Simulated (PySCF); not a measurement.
C5H12O2Si

```yaml
atoms:
  - { symbol: C, position_ang: [3.0869, 1.1359, 0.2571] }
  - { symbol: C, position_ang: [2.1401, -0.0153, 0.4875] }
  - { symbol: O, position_ang: [1.0267, 0.1400, -0.3622] }
  - { symbol: C, position_ang: [0.0606, -0.8514, -0.2364] }
  - { symbol: C, position_ang: [-1.0237, -0.5688, -1.2742] }
  - { symbol: C, position_ang: [-1.8627, 0.6124, -0.7599] }
  - { symbol: Si, position_ang: [-1.7733, 0.3234, 1.1042] }
  - { symbol: O, position_ang: [-0.5304, -0.8256, 1.0424] }
  - { symbol: H, position_ang: [3.4116, 1.1677, -0.7937] }
  - { symbol: H, position_ang: [3.9776, 1.0382, 0.8951] }
  - { symbol: H, position_ang: [2.5957, 2.0921, 0.4911] }
  - { symbol: H, position_ang: [1.8076, -0.0514, 1.5400] }
  - { symbol: H, position_ang: [2.6385, -0.9828, 0.2737] }
  - { symbol: H, position_ang: [0.5205, -1.8516, -0.3590] }
  - { symbol: H, position_ang: [-0.5624, -0.3739, -2.2537] }
  - { symbol: H, position_ang: [-1.6485, -1.4711, -1.3677] }
  - { symbol: H, position_ang: [-2.8793, 0.6241, -1.1780] }
  - { symbol: H, position_ang: [-1.3811, 1.5696, -1.0117] }
  - { symbol: H, position_ang: [-1.3953, 1.5218, 1.9097] }
  - { symbol: H, position_ang: [-2.9805, -0.3001, 1.7214] }
```

Geometry: PBE0-D3(BJ)/def2-SVP.

Level of theory: PBE0/pcSseg-1, SCF density, gas phase, non-relativistic in PySCF 2.14.0.

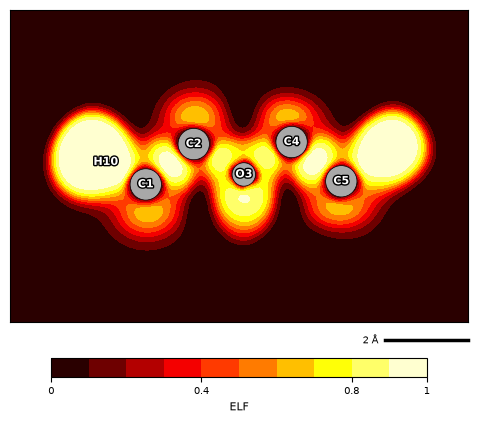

Figure 1. Electron localisation function on the plane of atoms C2, C1 and H10. Grey discs cover the atomic cores.

Question: What does the map show?

Answer:
- The section cuts through C, O and H sites.
- C–O (1.39 Å): the ELF peaks at about 0.90 between the atoms, as expected for a shared but strongly polarised pair.
- C–C (1.51 Å): the ELF peaks at about 0.95 between the atoms (a covalent bond).
- C–H (1.10 Å): the ELF climbs to about 1 towards the hydrogen, as it does in any bond to H (a covalent bond by its length).
- The ELF also peaks beside O3, away from the bonds: lone-pair regions.

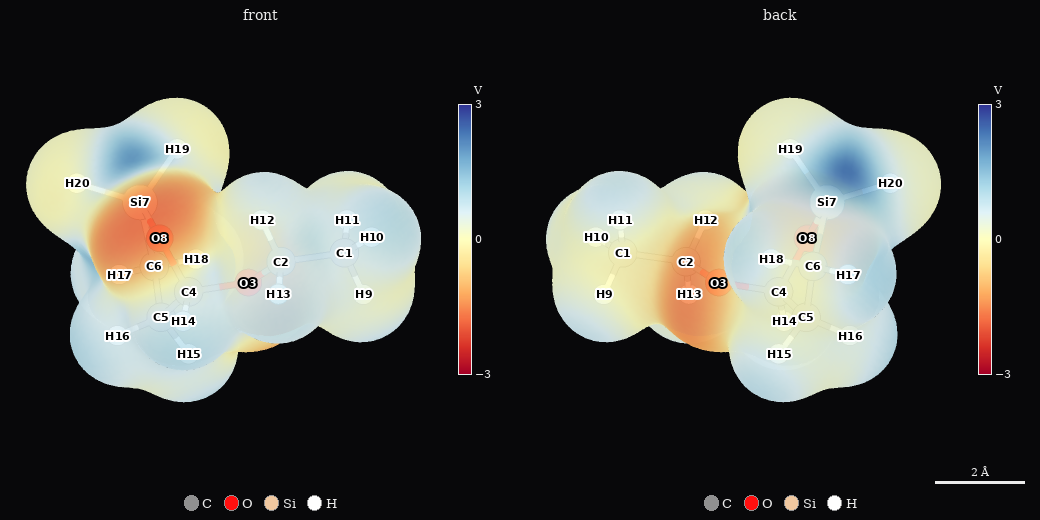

Figure 2. The electrostatic potential painted on the density surface at 0.004 e/bohr³, seen from the front and from behind; red is negative and blue positive.

Question: Which sites attract a positive test charge, and which a negative one?

Answer: A positive charge is drawn to the negative regions and a negative charge to the positive ones. The most negative region (about −1.7 V, or −39 kcal/mol for a unit charge) lies over O8, the most positive (about +2.0 V, or +46 kcal/mol for a unit charge) over Si7. O8 is a likely acceptor of a hydrogen bond.

Question: How polar is the molecule by this calculation?

Answer: Its dipole moment is 0.77 D.

Cost: the PBE0/pcSseg-1 NMR shielding run behind this (20 atoms in its input) took 80 s of wall time on one thread of Arm Neoverse N1, with a peak memory of 0.95 GiB. The host was shared with other jobs, which can slow a run.
